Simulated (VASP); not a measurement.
# CoSi: structure and properties in VASP, part 5 of 12

Wanted: the relaxed cell of CoSi and its properties. The start is a computed cell from the Materials Project.

VASP 6.6.1; PBE with D3(BJ), DFT+U (Co d 3 eV), spin-polarised from a ferromagnetic start; plane waves and PAW (Co, Si).

Still holding for the runs below: A U on the itinerant d states of such a compound is hard to justify; it moves the bands at the Fermi level.

So far. Step 3 (Second relaxation): It ends with a largest force of 0.005 eV/Å and a pressure of -0.03 GPa. The volume moved by under 0.01 %: the run met its threshold at the first step. Step 4 (Single point with fields (PBE + D3(BJ) + U)): In this run the pressure is -0.02 GPa, small enough to go on.

## (5) Bands along the symmetry lines (PBE + D3(BJ) + U)

Levels along the symmetry lines show where the bands peak and cross; KPOINTS_OPT computes them in the converged potential.

INCAR reads:

```
SYSTEM = CoSi
PREC = Accurate
ENCUT = 400
EDIFF = 1E-06
NELM = 100
ISMEAR = 0
SIGMA = 0.05
LREAL = .FALSE.
ALGO = Normal
GGA = PE
IVDW = 12
NBANDS = 55
ISPIN = 2
MAGMOM = 2 2 2 2 0 0 0 0
LDAU = .TRUE.
LDAUTYPE = 2
LDAUL = 2 -1
LDAUU = 3 0
LDAUJ = 0 0
LDAUPRINT = 1
LASPH = .TRUE.
LMAXMIX = 4
LORBIT = 11
LWAVE = .FALSE.
LCHARG = .FALSE.
KPAR = 4
```

POSCAR reads:

```
CoSi
1.0
    4.3353836542      0.0000000000      0.0000000000
    0.0000000000      4.3353836542      0.0000000000
    0.0000000000      0.0000000000      4.3353836542
Co Si
4 4
Direct
    0.8542424464      0.6457575536      0.3542424464
    0.6457575536      0.3542424464      0.8542424464
    0.3542424464      0.8542424464      0.6457575536
    0.1457575536      0.1457575536      0.1457575536
    0.1565623114      0.3434376886      0.6565623114
    0.3434376886      0.6565623114      0.1565623114
    0.6565623114      0.1565623114      0.3434376886
    0.8434376886      0.8434376886      0.8434376886
```

KPOINTS reads:

```
Automatic mesh
0
Gamma
6 6 6
0 0 0
```

KPOINTS_OPT reads:

```
Line mode
12
Line-mode
Reciprocal
  0.00000000   0.00000000   0.00000000 GAMMA
  0.00000000   0.50000000   0.00000000 X

  0.00000000   0.50000000   0.00000000 X
  0.50000000   0.50000000   0.00000000 M

  0.50000000   0.50000000   0.00000000 M
  0.00000000   0.00000000   0.00000000 GAMMA

  0.00000000   0.00000000   0.00000000 GAMMA
  0.50000000   0.50000000   0.50000000 R

  0.50000000   0.50000000   0.50000000 R
  0.00000000   0.50000000   0.00000000 X

  0.50000000   0.50000000   0.00000000 M
  0.50000000   0.50000000   0.50000000 R
```

The projector-augmented-wave data sets are Co and Si (PBE family, release 64).

Command:

```sh
$ mpirun -np 4 vasp_std
```

Log:

```text
[... set-up lines as in an earlier step ...]
 entering main loop
       N       E                     dE             d eps       ncg     rms          rms(c)
DAV:   1     0.340109295627E+03    0.34011E+03   -0.16470E+04  5280   0.911E+02
DAV:   2    -0.108120692857E+02   -0.35092E+03   -0.31476E+03  5287   0.242E+02
DAV:   3    -0.456668663139E+02   -0.34855E+02   -0.31918E+02  5824   0.839E+01
DAV:   4    -0.466504488409E+02   -0.98358E+00   -0.97796E+00  6226   0.146E+01
DAV:   5    -0.466772107017E+02   -0.26762E-01   -0.26756E-01  6962   0.205E+00    0.311E+01
DAV:   6    -0.511766635871E+02   -0.44995E+01   -0.25403E+01  6527   0.785E+01    0.232E+01
DAV:   7    -0.438798682940E+02    0.72968E+01   -0.16757E+01  6566   0.581E+01    0.804E+00
DAV:   8    -0.438663982923E+02    0.13470E-01   -0.74266E-01  7263   0.500E+00    0.339E+00
DAV:   9    -0.439645191762E+02   -0.98121E-01   -0.10186E-01  8204   0.289E+00    0.157E+00
DAV:  10    -0.439920359142E+02   -0.27517E-01   -0.51799E-02  8215   0.189E+00    0.732E-01
DAV:  11    -0.439957217932E+02   -0.36859E-02   -0.20266E-02  6838   0.797E-01    0.311E-01
DAV:  12    -0.439964440593E+02   -0.72227E-03   -0.24998E-03  6046   0.352E-01    0.155E-01
DAV:  13    -0.439967024457E+02   -0.25839E-03   -0.27427E-04  6775   0.102E-01    0.410E-02
DAV:  14    -0.439967314054E+02   -0.28960E-04   -0.92107E-05  6602   0.626E-02    0.206E-02
DAV:  15    -0.439967366129E+02   -0.52075E-05   -0.13404E-05  5952   0.211E-02    0.105E-02
DAV:  16    -0.439967378464E+02   -0.12335E-05   -0.17260E-06  4169   0.877E-03    0.510E-03
DAV:  17    -0.439967378618E+02   -0.15381E-07   -0.83096E-07  3411   0.549E-03
   1 F= -.48207271E+02 E0= -.48206581E+02  d E =-.138133E-02  mag=     0.0001
 Start KPOINTS_OPT (optional k-point list driver)
k-point batch [1-24\72]
       N       E                     dE             ncg
DAV:   1     0.202794861782E+05   -0.17278E+03     5280
DAV:   2     0.120092798986E+05   -0.82702E+04     5288
DAV:   3     0.111783130315E+05   -0.83097E+03     5852
DAV:   4     0.111558145953E+05   -0.22498E+02     6312
DAV:   5     0.111551418461E+05   -0.67275E+00     7821
DAV:   6     0.111551364632E+05   -0.53829E-02     6456
DAV:   7     0.111551362574E+05   -0.20580E-03     7916
DAV:   8     0.111551362562E+05   -0.11969E-05     4930
DAV:   9     0.111551362561E+05   -0.18240E-06     4072
[...]
k-point batch [49-72\72]
       N       E                     dE             ncg
DAV:   1     0.202026378332E+05   -0.14168E+05     5280
DAV:   2     0.118915947936E+05   -0.83110E+04     5287
DAV:   3     0.110640784633E+05   -0.82752E+03     5824
DAV:   4     0.110404614042E+05   -0.23617E+02     6155
DAV:   5     0.110397729954E+05   -0.68841E+00     7478
DAV:   6     0.110397674733E+05   -0.55222E-02     6602
DAV:   7     0.110397672132E+05   -0.26006E-03     7660
DAV:   8     0.110397672119E+05   -0.12912E-05     5186
DAV:   9     0.110397672118E+05   -0.16978E-06     3828
```

Wall time 98 s (4 MPI ranks of AMD EPYC 7R43, shared host); peak memory 1.2 GiB; 6.5 min of CPU time.

OUTCAR, selected parts (step 5):

```text
   k-points           NKPTS =     24   k-points in BZ     NKDIM =     24   number of bands    NBANDS=     55

   NELECT =      52.0000    total number of electrons

atom =   1  type =  1  l = 2

 onsite density matrix

spin component  1

  0.7670  0.0150 -0.0108 -0.0150  0.0049
  0.0150  0.7670  0.0011 -0.0150 -0.0118
 -0.0108  0.0011  0.7998 -0.0097 -0.0000
 -0.0150 -0.0150 -0.0097  0.7670 -0.0069
  0.0049 -0.0118 -0.0000 -0.0069  0.7998

spin component  2

 occupancies and eigenvectors

  o =  0.7479  v =  0.0000  0.0000  0.0000  0.0000  0.0000  0.6844 -0.6773  0.1584  0.0071 -0.2185      0.0000  0.0000  0.0000  0.0000  0.0000  0.0000  0.0000  0.0000  0.0000  0.0000
  o =  0.7479  v =  0.0000  0.0000  0.0000  0.0000  0.0000  0.3869  0.3993  0.2185  0.7862  0.1584      0.0000  0.0000  0.0000  0.0000  0.0000  0.0000  0.0000  0.0000  0.0000  0.0000
  o =  0.7479  v =  0.6480 -0.7096  0.1384 -0.0616 -0.2315  0.0000  0.0000  0.0000  0.0000  0.0000      0.0000  0.0000  0.0000  0.0000  0.0000  0.0000  0.0000  0.0000  0.0000  0.0000
  o =  0.7479  v =  0.4453  0.3385  0.2315  0.7838  0.1384  0.0000  0.0000  0.0000  0.0000  0.0000      0.0000  0.0000  0.0000  0.0000  0.0000  0.0000  0.0000  0.0000  0.0000  0.0000
  o =  0.7971  v =  0.0000  0.0000  0.0000  0.0000  0.0000  0.5774  0.5774 -0.0000 -0.5774 -0.0000      0.0000  0.0000  0.0000  0.0000  0.0000  0.0000  0.0000  0.0000  0.0000  0.0000
  o =  0.7971  v =  0.5774  0.5774 -0.0000 -0.5774 -0.0000  0.0000  0.0000  0.0000  0.0000  0.0000      0.0000  0.0000  0.0000  0.0000  0.0000  0.0000  0.0000  0.0000  0.0000  0.0000
  o =  0.8038  v =  0.0000  0.0000  0.0000  0.0000  0.0000 -0.2075  0.0394  0.9594 -0.1681 -0.0820      0.0000  0.0000  0.0000  0.0000  0.0000  0.0000  0.0000  0.0000  0.0000  0.0000
  o =  0.8038  v =  0.0000  0.0000  0.0000  0.0000  0.0000  0.0743 -0.2168  0.0820 -0.1425  0.9594      0.0000  0.0000  0.0000  0.0000  0.0000  0.0000  0.0000  0.0000  0.0000  0.0000
  o =  0.8039  v = -0.1984  0.0164  0.9628 -0.1820  0.0187  0.0000  0.0000  0.0000  0.0000  0.0000      0.0000  0.0000  0.0000  0.0000  0.0000  0.0000  0.0000  0.0000  0.0000  0.0000
  o =  0.8039  v =  0.0956 -0.2196 -0.0187 -0.1240  0.9628  0.0000  0.0000  0.0000  0.0000  0.0000      0.0000  0.0000  0.0000  0.0000  0.0000  0.0000  0.0000  0.0000  0.0000  0.0000

atom =   2  type =  1  l = 2

 onsite density matrix

spin component  1

  0.7670 -0.0150 -0.0108  0.0150  0.0049
 -0.0150  0.7670 -0.0011 -0.0150  0.0118
 -0.0108 -0.0011  0.7998  0.0097 -0.0000
  0.0150 -0.0150  0.0097  0.7670  0.0069
  0.0049  0.0118 -0.0000  0.0069  0.7998

spin component  2

 occupancies and eigenvectors

  o =  0.7479  v =  0.0000  0.0000  0.0000  0.0000  0.0000  0.2509 -0.5198  0.1848 -0.7707  0.1968      0.0000  0.0000  0.0000  0.0000  0.0000  0.0000  0.0000  0.0000  0.0000  0.0000
  o =  0.7479  v =  0.0000  0.0000  0.0000  0.0000  0.0000  0.7451  0.5898  0.1968 -0.1553 -0.1848      0.0000  0.0000  0.0000  0.0000  0.0000  0.0000  0.0000  0.0000  0.0000  0.0000
  o =  0.7479  v =  0.3012 -0.4784  0.1977 -0.7796  0.1834  0.0000  0.0000  0.0000  0.0000  0.0000      0.0000  0.0000  0.0000  0.0000  0.0000  0.0000  0.0000  0.0000  0.0000  0.0000
  o =  0.7479  v =  0.7263  0.6240  0.1834 -0.1023 -0.1977  0.0000  0.0000  0.0000  0.0000  0.0000      0.0000  0.0000  0.0000  0.0000  0.0000  0.0000  0.0000  0.0000  0.0000  0.0000
  o =  0.7971  v =  0.0000  0.0000  0.0000  0.0000  0.0000  0.5774 -0.5774 -0.0000  0.5774  0.0000      0.0000  0.0000  0.0000  0.0000  0.0000  0.0000  0.0000  0.0000  0.0000  0.0000
  o =  0.7971  v =  0.5774 -0.5774 -0.0000  0.5774  0.0000  0.0000  0.0000  0.0000  0.0000  0.0000      0.0000  0.0000  0.0000  0.0000  0.0000  0.0000  0.0000  0.0000  0.0000  0.0000
  o =  0.8038  v =  0.0000  0.0000  0.0000  0.0000  0.0000 -0.2018 -0.0243  0.9628  0.1776 -0.0153      0.0000  0.0000  0.0000  0.0000  0.0000  0.0000  0.0000  0.0000  0.0000  0.0000
[...]
o =  0.7479  v =  0.0000  0.0000  0.0000  0.0000  0.0000 -0.2234  0.7645 -0.0379 -0.5411 -0.2672      0.0000  0.0000  0.0000  0.0000  0.0000  0.0000  0.0000  0.0000  0.0000  0.0000
  o =  0.7479  v =  0.0000  0.0000  0.0000  0.0000  0.0000  0.7538 -0.1834 -0.2672 -0.5704  0.0379      0.0000  0.0000  0.0000  0.0000  0.0000  0.0000  0.0000  0.0000  0.0000  0.0000
  o =  0.7479  v =  0.7849 -0.3528 -0.2513 -0.4321  0.0979  0.0000  0.0000  0.0000  0.0000  0.0000      0.0000  0.0000  0.0000  0.0000  0.0000  0.0000  0.0000  0.0000  0.0000  0.0000
  o =  0.7479  v = -0.0458  0.7027 -0.0979 -0.6568 -0.2513  0.0000  0.0000  0.0000  0.0000  0.0000      0.0000  0.0000  0.0000  0.0000  0.0000  0.0000  0.0000  0.0000  0.0000  0.0000
  o =  0.7971  v =  0.0000  0.0000  0.0000  0.0000  0.0000  0.5774  0.5774 -0.0000  0.5774  0.0000      0.0000  0.0000  0.0000  0.0000  0.0000  0.0000  0.0000  0.0000  0.0000  0.0000
  o =  0.7971  v =  0.5774  0.5774  0.0000  0.5774 -0.0000  0.0000  0.0000  0.0000  0.0000  0.0000      0.0000  0.0000  0.0000  0.0000  0.0000  0.0000  0.0000  0.0000  0.0000  0.0000
  o =  0.8038  v =  0.0000  0.0000  0.0000  0.0000  0.0000  0.1259 -0.2196  0.1714  0.0937 -0.9475      0.0000  0.0000  0.0000  0.0000  0.0000  0.0000  0.0000  0.0000  0.0000  0.0000
  o =  0.8038  v =  0.0000  0.0000  0.0000  0.0000  0.0000 -0.1809 -0.0186 -0.9475  0.1995 -0.1714      0.0000  0.0000  0.0000  0.0000  0.0000  0.0000  0.0000  0.0000  0.0000  0.0000
  o =  0.8039  v =  0.0917 -0.2192 -0.0001  0.1275 -0.9629  0.0000  0.0000  0.0000  0.0000  0.0000      0.0000  0.0000  0.0000  0.0000  0.0000  0.0000  0.0000  0.0000  0.0000  0.0000
  o =  0.8039  v = -0.2002  0.0207 -0.9629  0.1795  0.0001  0.0000  0.0000  0.0000  0.0000  0.0000      0.0000  0.0000  0.0000  0.0000  0.0000  0.0000  0.0000  0.0000  0.0000  0.0000

 E-fermi :  12.8553

 spin component 1
 k-point     1 :       0.0000    0.0000    0.0000
  band No.  band energies     occupation
    ...
     23      11.8380      1.00000
     24      11.8380      1.00000
     25      12.8081      0.90878
     26      12.8081      0.90878
     27      12.8081      0.90878
     28      15.6820      0.00000
     29      15.6820      0.00000
     30      15.6820      0.00000
     31      16.0865      0.00000
     32      16.0865      0.00000
    ...

 k-point     2 :       0.1667    0.0000    0.0000
  band No.  band energies     occupation
    ...
     22      11.7867      1.00000
     23      11.8590      1.00000
     24      12.0238      1.00000
     25      12.5594      1.00000
     26      12.7279      0.99984
     27      13.3380      0.00000
     28      14.9838      0.00000
     29      15.1106      0.00000
     30      15.3732      0.00000
     31      15.6045      0.00000
    ...

 Edisp (eV)   -4.21053

  Total      -0.01087    -0.01087    -0.01087     0.00000    -0.00000     0.00000
  in kB      -0.21368    -0.21368    -0.21368     0.00000    -0.00000     0.00000
  external pressure =       -0.21 kB  Pullay stress =        0.00 kB

 POSITION                                       TOTAL-FORCE (eV/Angst)
 -----------------------------------------------------------------------------------
      3.70347      2.79961      1.53578        -0.002806      0.002806     -0.002806
      2.79961      1.53578      3.70347         0.002806     -0.002806     -0.002806
      1.53578      3.70347      2.79961        -0.002806     -0.002806      0.002806
      0.63191      0.63191      0.63191         0.002806      0.002806      0.002806
      0.67876      1.48893      2.84645        -0.002516      0.002516     -0.002516
      1.48893      2.84645      0.67876         0.002516     -0.002516     -0.002516
      2.84645      0.67876      1.48893        -0.002516     -0.002516      0.002516
      3.65663      3.65663      3.65663         0.002516      0.002516      0.002516
 -----------------------------------------------------------------------------------
    total drift:                                0.000000      0.000000      0.000000

  FREE ENERGIE OF THE ION-ELECTRON SYSTEM (eV)
  ---------------------------------------------------
  free  energy   TOTEN  =       -48.2072714896 eV

  energy  without entropy=      -48.2058901590  energy(sigma->0) =      -48.20658082

 magnetization (x)
# of ion       s       p       d       tot
------------------------------------------
    1       -0.000  -0.000   0.000   0.000
    2       -0.000  -0.000   0.000   0.000
    3       -0.000  -0.000   0.000   0.000
    4       -0.000  -0.000   0.000   0.000
    5       -0.000  -0.000   0.000  -0.000
    6       -0.000  -0.000   0.000  -0.000
    7       -0.000  -0.000   0.000  -0.000
    8       -0.000  -0.000   0.000  -0.000
--------------------------------------------------
tot         -0.000  -0.000   0.000   0.000

[... 8 parts as in an earlier step ...]

[... 13 further parts left out ...]
```

This step gave:

```yaml
scf_cycles: 17
bands: 55
pressure: -0.02137 GPa
```

Both spin channels agree. Electronic bands along the path, in eV, zero at the Fermi level; # counts the bands kept:

```csv
point,#22,#23,#24,#25,#26,#27,#28,#29
Γ,-1.02,-1.02,-0.05,-0.05,-0.05,2.83,2.83,2.83
X,-0.80,-0.80,-0.55,-0.55,1.12,1.12,1.71,1.71
M,-1.24,-1.24,-0.01,-0.01,0.69,0.69,2.31,2.31
Γ,-1.02,-1.02,-0.05,-0.05,-0.05,2.83,2.83,2.83
R,-1.48,-1.48,-0.23,-0.23,-0.23,-0.23,6.01,6.01
X,-0.80,-0.80,-0.55,-0.55,1.12,1.12,1.71,1.71
jump to M,-1.24,-1.24,-0.01,-0.01,0.69,0.69,2.31,2.31
R,-1.48,-1.48,-0.23,-0.23,-0.23,-0.23,6.01,6.01
```

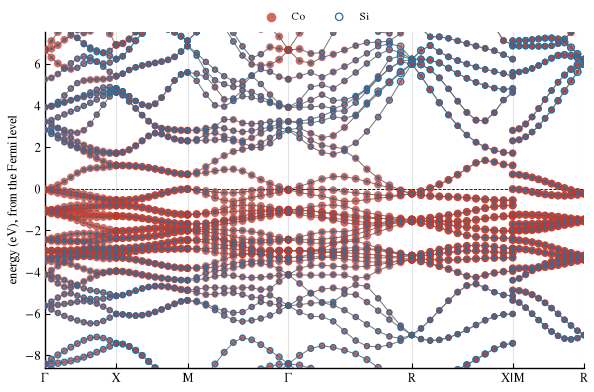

Electronic bands along the path; dots are coloured as in the legend, and their area grows with the weight.

There is no gap in this state.

Of the bands kept, 2 cross the Fermi level on this path.

(Part 5 of 12 ends here.)

[Lines on the potential files, build, host, timing and source positions are cut from VASP's logs without a mark.]

[Logs are printed without paths, hosts, clocks, repeated set-up lines and the standing remarks that a program may print on its own settings, such as how far it seeks lower states.]

[Hosts, paths, dates, database ids (printed as entryN), source tags and the programs' standing remarks are cut or masked in the printed files.]

[A measured line is paired with the nearest computed mode of its activity, which favours agreement.]

[In band tables of VASP the shares of atoms and orbitals are scaled to a sum of 1 inside the atoms' spheres.]
